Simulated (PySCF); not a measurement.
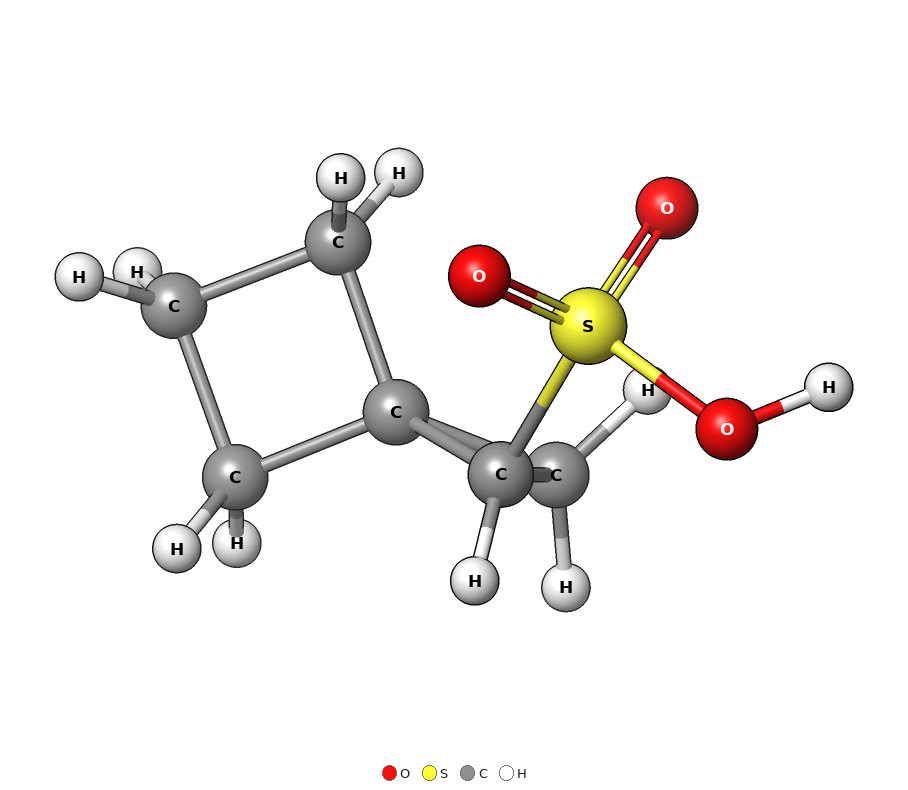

The computed structure is the end point of a GFN2-xTB optimisation. No frequency run is at hand to confirm it as a minimum. Method: PBE0/pcSseg-1, gas phase (PySCF 2.14.0).

Predict the main results.

The species is C6H10O3S (`O=S(=O)(O)[C@@H]1CC12CCC2`).
- dipole moment: 3.72 D
- HOMO energy (Kohn–Sham orbital): −8.30 eV
- LUMO energy (Kohn–Sham orbital): 0.89 eV
- HOMO–LUMO gap: 9.19 eV

The PBE0/pcSseg-1 NMR shielding run behind this (20 atoms in its input) needed 42 s on one thread of Arm Neoverse V2, with a peak memory of 1.1 GiB. The host was shared, so the time is rough.
